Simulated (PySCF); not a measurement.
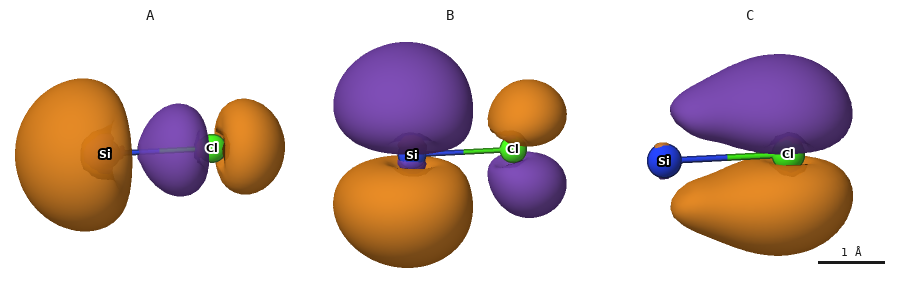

Figure. SiCl (charge +1). Three frontier orbitals, each drawn at the value that holds 80 % of its norm (orange and purple are the two phases), in no order; of a degenerate pair one member is drawn.

All numbers below come from PySCF 2.14.0, PBE0/def2-TZVPPD, non-relativistic Hamiltonian with scalar-relativistic core potentials where named, at a bond length of 1.958 Å.

Q: Label each orbital by symmetry, say whether it is occupied, and order them by energy.

A: Orbital C: π, occupied, −17.12 eV; mainly on Cl (90 %).
Orbital A: σ, occupied, −16.19 eV; shared between the atoms (Si 70 %, Cl 30 %).
Orbital B: π, empty, −9.59 eV; mainly on Si (90 %).
